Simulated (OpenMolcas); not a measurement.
# Run report: SiHCl, excited-state calculation (part 1 of 3)

SiHCl, computed with MC-PDFT (ftPBE)/ANO-RCC-VDZP, DKH2 (OpenMolcas 26.06).

The geometry comes from this level: PBE0-D4/def2-TZVP.

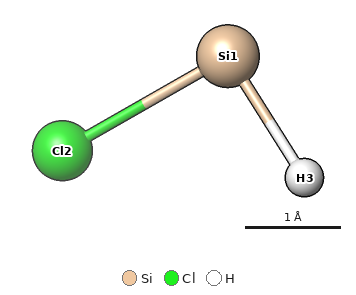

Figure 1. The structure as given in the input (ball-and-stick view, seen at a tilt; atoms are numbered from 1 in the order of the input).

**Input file**
```
&GATEWAY
  XBAS
  Si.ANO-RCC-VDZP
  Cl.ANO-RCC-VDZP
  H.ANO-RCC-VDZP
  End of Basis
  ZMAT
  Si1
  Cl2 1 2.077189
  H3 1 1.52916 2 94.70332
  End of ZMAT

&SEWARD
  Relativistic=R02E00

&RASSCF
  FileOrb=$CurrDir/step2.RasOrb
  Spin=1
  Nactel=8 0 0
  Inactive=12
  Ras2=7
  CIRoot=5 5 1
  OrbListing=Few
  OrbAppear=Compact

&MCPDFT
  KSDFT=FT:PBE
```

Hardware: 1 thread of Intel Xeon (Granite Rapids), 64 GiB of memory available, shared host.

Launched with:
```bash
export MOLCAS_MEM=1860
pymolcas step4.input > step4.log
```

**The program's output**
```
--- Start Module: gateway ---

                                              &GATEWAY

                       available to each process: 1.9 GB of memory, 1 thread

++    Symmetry information:
      ---------------------

                    Character Table for C1

                             E
                    a        1  x, y, xy, Rz, z, xz, Ry, yz, Rx, I
--

++    Basis set information:
      ----------------------

      Basis set label: SI.ANO-RCC...4S3P1D.

      Electronic valence basis set:
      ------------------
      Associated Effective Charge  14.000000 au
      Associated Actual Charge     14.000000 au
      Nuclear Model: Point charge

      Shell  nPrim  nBasis  Cartesian Spherical Contaminant
         s      17       4        X
         p      12       3        X
         d       5       1                 X

      Basis set label: CL.ANO-RCC...4S3P1D.

      Electronic valence basis set:
      ------------------
      Associated Effective Charge  17.000000 au
      Associated Actual Charge     17.000000 au
      Nuclear Model: Point charge

      Shell  nPrim  nBasis  Cartesian Spherical Contaminant
         s      17       4        X
         p      12       3        X
         d       5       1                 X

      Basis set label: H.ANO-RCC...2S1P.

      Electronic valence basis set:
      ------------------
      Associated Effective Charge   1.000000 au
      Associated Actual Charge      1.000000 au
      Nuclear Model: Point charge

      Shell  nPrim  nBasis  Cartesian Spherical Contaminant
         s       8       2        X
         p       4       1        X
--

++    Molecular structure info:
      -------------------------

                    ************************************************
                    **** Cartesian Coordinates / bohr, angstrom ****
                    ************************************************

     Center  Label                x              y              z                     x              y              z
        1      SI1              0.000000       0.000000       0.000000              0.000000       0.000000       0.000000
        2      CL2              0.000000       0.000000       3.925318              0.000000       0.000000       2.077189
        3      H3               2.879963       0.000000      -0.236944              1.524011       0.000000      -0.125385

                    ***************************************
                    *    InterNuclear Distances / bohr    *
                    ***************************************

               1 SI1           2 CL2           3 H3
    1 SI1      0.000000
    2 CL2      3.925318        0.000000
    3 H3       2.889694        5.061483        0.000000

                    *******************************************
                    *    InterNuclear Distances / angstrom    *
                    *******************************************

               1 SI1           2 CL2           3 H3
    1 SI1      0.000000
    2 CL2      2.077189        0.000000
    3 H3       1.529160        2.678422        0.000000
--

            Nuclear Potential Energy             68.83552877 au

--- Stop Module: gateway /rc=_RC_ALL_IS_WELL_ ---

--- Start Module: seward ---

                                              &SEWARD

                       available to each process: 1.9 GB of memory, 1 thread

               SEWARD will generate:
                  Multipole Moment integrals up to order  2
                  Kinetic Energy integrals
                  Nuclear Attraction integrals (point charge)
                  One-Electron Hamiltonian integrals
                  Velocity integrals
                  Relativistic Douglas-Kroll-Hess integrals:
                    - Parametrization         : EXP
                    - DKH order of Hamiltonian: 2
                    - DKH order of Properties : 0
                         - multipole moment operators
                         - electric potential operators
                         - contact operators
                  Orbital angular momentum around (  0.0454   0.0000   2.1426 )
                  Velocity quadrupole around (  0.0454   0.0000   2.1426 )
                  Atomic mean-field integrals
                  Two-Electron Repulsion integrals

                   Integrals are discarded if absolute value <: 1.00E-14
                   Integral cutoff threshold is set to       <: 1.00E-16

            Nuclear Potential Energy             68.83552877 au

      Basis set specifications :
      Symmetry species         a
      Basis functions           41

--- Stop Module: seward /rc=_RC_ALL_IS_WELL_ ---
--- Module seward spent 1 second ---

--- Start Module: rasscf ---

                                              &RASSCF

                       available to each process: 1.9 GB of memory, 1 thread

      Header of the ONEINT file:
      --------------------------

      OrdInt status: non-squared

      Cartesian coordinates in angstrom:
      -----------------------------------------------------
      No.  Label        X            Y            Z
      -----------------------------------------------------
       1   SI1        0.00000000   0.00000000   0.00000000
       2   CL2        0.00000000   0.00000000   2.07718900
       3   H3         1.52401076   0.00000000  -0.12538540
      -----------------------------------------------------
      Nuclear repulsion energy =   68.83552877

++    Wave function specifications:
      -----------------------------

      Number of closed shell electrons          24
      Number of electrons in active shells       8
      Max number of holes in RAS1 space          0
      Max nr of electrons in RAS3 space          0
      Number of inactive orbitals               12
      Number of active orbitals                  7
      Number of secondary orbitals              22
      Spin quantum number                      0.0
      State symmetry                             1
--

++    Orbital specifications:
      -----------------------

      Symmetry species                           1
                                                 a
      Frozen orbitals                            0
      Inactive orbitals                         12
      Active orbitals                            7
      RAS1 orbitals                              0
      RAS2 orbitals                              7
      RAS3 orbitals                              0
      Secondary orbitals                        22
      Deleted orbitals                           0
      Number of basis functions                 41
--

++    CI expansion specifications:
      ----------------------------

      Number of CSFs                           490
      Number of spin combinations              630
      Number of determinants                  1225
      Number of root(s) required                 5
      Root chosen for geometry opt.              5
      CI roots used                              1     2     3     4     5
      weights                                0.200 0.200 0.200 0.200 0.200
      highest root included in the CI            5
      max. size of the explicit Hamiltonian    200
--

++    Optimization specifications:
      ----------------------------

      RASSCF algorithm: Conventional
      Maximum number of macro iterations       200
      Maximum number of SX iterations          100
      Threshold for RASSCF energy            1.000E-08
      Threshold for max MO rotation          1.000E-01
      Threshold for max BLB element          1.000E-04
      Level shift parameter                  5.000E-01
      Make Quasi-Newton update
--

      The MO-coefficients are taken from the file:
      step2.RasOrb
      Title: RASSCF average (pseudo-natural) orbitals

      Total molecular charge    0.00

      ************************************************************************************************************************
      *                                            Wave function control section                                             *
      ************************************************************************************************************************

                                         RASSCF iterations: Energy and convergence statistics
                                         ----------------------------------------------------

          iter iter root      energy       change     param      element    value   shift minimum  type update hh:mm:ss
 Nr of preliminary CI iterations:   4
        1   1    4    0  -750.91971434    0.00E+00  -9.91E-05   16  41 1  1.89E-05   0.31   0.00    SX    NO    0:00:00
        2   1    4    0  -750.91971435   -6.38E-09   4.16E-05   16  20 1  7.34E-06   0.31   0.00    SX    NO    0:00:00
        3   1    3    0  -750.91971435   -1.26E-09   2.66E-05   16  20 1  4.09E-06   0.31   0.00    SX    NO    0:00:00
        4   5    4    0  -750.91971508   -7.27E-07*  6.64E-05   16  41 1 -1.77E-05   0.31   0.00    SX    NO    0:00:00
        5   1    4    0  -750.91971508   -2.36E-09  -4.95E-05   16  41 1 -3.81E-06   0.31   1.59    QN   YES    0:00:00
      Convergence after  5 iterations
        6   1    4    0  -750.91971508   -4.80E-10  -4.95E-05   16  41 1  1.58E-06   0.31   1.59    QN   YES    0:00:00

      ************************************************************************************************************************
                                                      Wave function printout:
                       occupation of active orbitals, and spin coupling of open shells (u,d: Spin up or down)
      ************************************************************************************************************************

      Note: transformation to natural orbitals
      has been made, which may change the order of the CSFs.

      printout of CI-coefficients larger than  0.05 for root  1
      energy=    -751.082496
      conf/sym  1111111     Coeff  Weight
             1  2222000  -0.96361 0.92854
             3  2220200   0.08233 0.00678
             4  222u0d0   0.06114 0.00374
             6  2220020   0.05889 0.00347
            10  2220002   0.05850 0.00342
            28  22ud002   0.05886 0.00346
            31  2u22d00  -0.14413 0.02077
            52  u22d200  -0.06579 0.00433

      printout of CI-coefficients larger than  0.05 for root  2
      energy=    -750.976413
      conf/sym  1111111     Coeff  Weight
             2  222ud00  -0.96078 0.92309
             5  2220ud0   0.11499 0.01322
            11  22u2d00  -0.07466 0.00557
            15  22uudd0  -0.05930 0.00352
            20  22udu0d   0.08237 0.00678
            21  22uud0d  -0.05071 0.00257
            32  2u2d200  -0.06630 0.00440
            54  u22dud0  -0.05019 0.00252
            60  u22du0d   0.09443 0.00892
            61  u22ud0d  -0.05057 0.00256
            77  2202u0d   0.05005 0.00250

      printout of CI-coefficients larger than  0.05 for root  3
      energy=    -750.854600
      conf/sym  1111111     Coeff  Weight
             1  2222000  -0.11549 0.01334
             3  2220200   0.22432 0.05032
             4  222u0d0   0.15419 0.02377
            13  22u20d0  -0.12064 0.01455
            31  2u22d00   0.90408 0.81737
            34  2u2dud0   0.05845 0.00342
            35  2u2udd0  -0.14053 0.01975
            38  2u20d20   0.05949 0.00354
            49  2u20d02   0.05126 0.00263
            92  2ud2ud0  -0.07045 0.00496
           131  2022200  -0.09474 0.00898
           191  2uu2dd0   0.09447 0.00892

      printout of CI-coefficients larger than  0.05 for root  4
      energy=    -750.846112
      conf/sym  1111111     Coeff  Weight
             2  222ud00   0.08403 0.00706
             8  2220u0d   0.09118 0.00831
            11  22u2d00  -0.95335 0.90888
            18  22u0d20  -0.06664 0.00444
            20  22udu0d   0.07119 0.00507
            29  22u0d02  -0.05943 0.00353
            32  2u2d200  -0.10357 0.01073
            51  u222d00   0.05119 0.00262
            54  u22dud0   0.09023 0.00814
            55  u22udd0  -0.05582 0.00312
            72  2202ud0   0.05793 0.00336
            77  2202u0d   0.05161 0.00266
           112  u2d2ud0  -0.06783 0.00460
           117  u2d2u0d   0.05478 0.00300
           206  u2u2dd0   0.05851 0.00342
           209  u2u2d0d  -0.05139 0.00264

      printout of CI-coefficients larger than  0.05 for root  5
      energy=    -750.838955
      conf/sym  1111111     Coeff  Weight
             1  2222000  -0.08862 0.00785
             3  2220200  -0.92606 0.85758
             4  222u0d0   0.15834 0.02507
            16  22u02d0  -0.07364 0.00542
            31  2u22d00   0.18724 0.03506
            71  2202200   0.12458 0.01552
            78  220u20d   0.07907 0.00625
           111  u2d2200   0.06366 0.00405
           113  u2du2d0   0.08949 0.00801
           118  u2du20d   0.06408 0.00411
           171  0222200   0.09605 0.00923

      Natural orbitals and occupation numbers for root  1
      sym 1:   1.987550   1.988313   1.978090   1.951629   0.042204   0.029577   0.022637

      Natural orbitals and occupation numbers for root  2
      sym 1:   1.979280   1.994309   1.955772   1.002929   1.004051   0.023085   0.040574

      Natural orbitals and occupation numbers for root  3
      sym 1:   1.982969   1.279879   1.965633   1.834699   0.831889   0.079068   0.025863

      Natural orbitals and occupation numbers for root  4
      sym 1:   1.964069   1.985503   1.035593   1.922895   1.011582   0.042001   0.038357

      Natural orbitals and occupation numbers for root  5
      sym 1:   1.971694   1.965605   1.908347   0.204604   1.877509   0.052074   0.020168

      ************************************************************************************************************************
      *                                                    Final results                                                     *
      ************************************************************************************************************************

++    Final optimization conditions:
      ------------------------------

      Average CI energy                            -750.91971508
      RASSCF energy for state  5                   -750.83895504
      Super-CI energy                                -0.00000000
      RASSCF energy change                            0.00000000
      Max change in MO coefficients               7.015E-05
      Max non-diagonal density matrix element    -4.946E-05
      Maximum BLB matrix element                  1.577E-06
      (orbital pair  16,  41 in symmetry   1)
      Norm of electronic gradient            8.161E-02
--

      Final state energy(ies):
      ------------------------

::    RASSCF root number  1 Total energy:   -751.08249625
::    RASSCF root number  2 Total energy:   -750.97641285
::    RASSCF root number  3 Total energy:   -750.85459956
::    RASSCF root number  4 Total energy:   -750.84611169
::    RASSCF root number  5 Total energy:   -750.83895504

++    Molecular orbitals:
      -------------------

      Pseudonatural active orbitals and approximate occupation numbers

      MOLECULAR ORBITALS FOR SYMMETRY SPECIES 1: a
```

Timing: the OpenMolcas run behind this (3 atoms in its input) took 3.9 s of wall time on one thread of Intel Xeon 6975P-C (Granite Rapids). The machine was shared, so the time is rough.
